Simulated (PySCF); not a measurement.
NMR shielding calculation of C₃H₉BO

The run: NMR shielding calculation of C₃H₉BO, SMILES BCCOC. Method and program: GIAO PBE/pcSseg-1 NMR shielding, non-relativistic, gas phase (PySCF 2.14.0).

The geometry comes from this level: PBE0-D3(BJ)/def2-SVP. Figures and captions count atoms from 1; the log counts them from 0 in places.

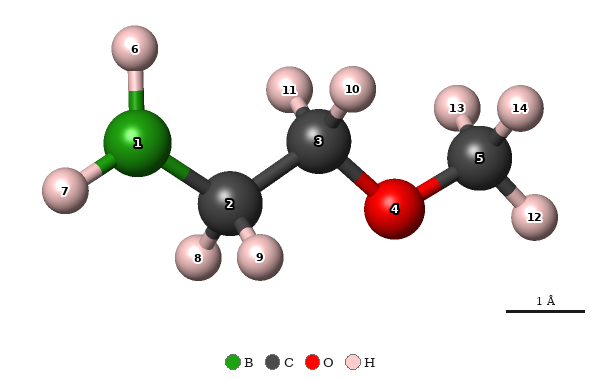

Fig. 1: The structure (ball-and-stick view, seen at a tilt; atoms are numbered from 1 in the order of the input).

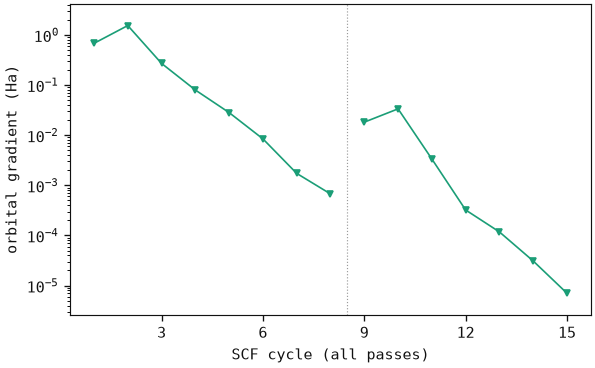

Fig. 2: Convergence of the self-consistent field: orbital gradient against the SCF cycle. The dotted line marks the change from a coarse to the final integration grid. The first 8 cycles use a coarse grid, the final grid takes over at cycle 9, and the field converges after 15 cycles in all.

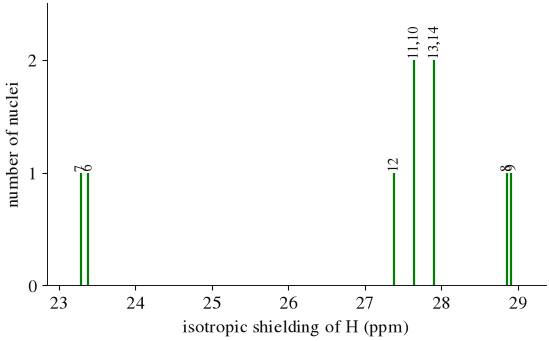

Fig. 3: Isotropic shieldings of the hydrogen nuclei in this fixed geometry, labelled by atom number; shielding grows to the right, so chemical shift grows to the left. The least shielded is H7 (23.3 ppm), the most shielded H9 (28.9 ppm).

These pictures come from the run below.

**Input**
```
{"job": {"kind": "nmr", "xc": "PBE", "basis": "pcSseg-1", "pop": false}, "charge": 0, "multiplicity": 1}
B      2.526523    -0.236636    -0.014922
C      1.186280     0.484673     0.300040
C     -0.099015    -0.192737    -0.114301
O     -1.188436     0.597631     0.263069
C     -2.418564     0.042343    -0.074168
H      2.567685    -1.314898    -0.568807
H      3.571872     0.284829     0.301518
H      1.238276     1.502122    -0.136696
H      1.171000     0.689922     1.389762
H     -0.169006    -1.198696     0.352604
H     -0.105400    -0.363310    -1.212476
H     -3.207551     0.730494     0.260771
H     -2.524314    -0.105811    -1.168211
H     -2.580715    -0.940369     0.413827
```

The first line tells a small driver script what to run in PySCF; the rest is the geometry in Å.

Launched with:
```bash
OMP_NUM_THREADS=1 python <driver script> task.json out
```

**Log**
```
coarse grid: 11016 points
cycle   1  E = -219.2851226307  dE =  2.235e-01  |g| = 6.773e-01  |ddm| = 3.057e+00
cycle   2  E = -218.8644767695  dE =  4.206e-01  |g| = 1.534e+00  |ddm| = 2.304e+00
cycle   3  E = -219.3697497039  dE = -5.053e-01  |g| = 2.698e-01  |ddm| = 1.885e+00
cycle   4  E = -219.3863780365  dE = -1.663e-02  |g| = 7.951e-02  |ddm| = 2.909e-01
cycle   5  E = -219.3876801946  dE = -1.302e-03  |g| = 2.818e-02  |ddm| = 9.161e-02
cycle   6  E = -219.3878832557  dE = -2.031e-04  |g| = 8.437e-03  |ddm| = 3.025e-02
cycle   7  E = -219.3879014011  dE = -1.815e-05  |g| = 1.728e-03  |ddm| = 7.600e-03
cycle   8  E = -219.3879019888  dE = -5.877e-07  |g| = 6.732e-04  |ddm| = 1.803e-03
final grid: 104392 points
cycle   9  E = -219.4412721768  dE = -1.130e-05  |g| = 1.817e-02  |ddm| = 2.844e-02
cycle  10  E = -219.4411244720  dE =  1.477e-04  |g| = 3.347e-02  |ddm| = 3.281e-02
cycle  11  E = -219.4413363351  dE = -2.119e-04  |g| = 3.350e-03  |ddm| = 2.242e-02
cycle  12  E = -219.4413388939  dE = -2.559e-06  |g| = 3.221e-04  |ddm| = 3.556e-03
cycle  13  E = -219.4413389185  dE = -2.459e-08  |g| = 1.176e-04  |ddm| = 3.779e-04
cycle  14  E = -219.4413389220  dE = -3.489e-09  |g| = 3.094e-05  |ddm| = 1.208e-04
cycle  15  E = -219.4413389222  dE = -2.295e-10  |g| = 7.035e-06  |ddm| = 3.304e-05
converged SCF energy = -219.4413389222

GIAO shielding tensors (ppm)
atom      isotropic    diamagn.    paramagn.     s11        s22        s33       span
  0 B        3.858     192.021    -188.163    -79.036    -35.030    125.640    204.676
  1 C      138.848     249.239    -110.391    106.929    153.818    155.799     48.870
  2 C      102.723     247.142    -144.419     62.960     81.753    163.455    100.494
  3 O      285.733     396.566    -110.834    262.764    278.557    315.876     53.112
  4 C      118.925     243.211    -124.286     86.879     90.682    179.213     92.334
  5 H       23.381      28.496      -5.114     15.562     27.181     27.401     11.839
  6 H       23.290      27.893      -4.604     16.239     26.303     27.328     11.089
  7 H       28.854      29.711      -0.857     24.751     28.419     33.393      8.643
  8 H       28.914      29.717      -0.803     24.778     28.494     33.470      8.691
  9 H       27.654      31.995      -4.340     24.956     26.296     31.711      6.754
 10 H       27.636      31.951      -4.315     24.949     26.287     31.672      6.723
 11 H       27.383      27.764      -0.381     23.728     25.163     33.260      9.532
 12 H       27.909      28.679      -0.771     24.398     25.741     33.587      9.189
 13 H       27.910      28.701      -0.791     24.399     25.754     33.578      9.179
```

**Summary**

- outcome: converged
- total energy: −219.441339 hartree
- HOMO: −5.79 eV
- LUMO: −2.40 eV
- dipole moment: 0.89 D
- isotropic shielding, B: 3.9 ppm
- isotropic shielding, C: 102.7 to 138.8 ppm
- isotropic shielding, O: 285.7 ppm
- isotropic shielding, H: 23.3 to 28.9 ppm
- hardware: 1 CPU thread, shared host
- wall time: 24 s
- peak memory: 0.58 GiB

Hardware used: one thread of Arm Neoverse N1. The machine was shared with other jobs.
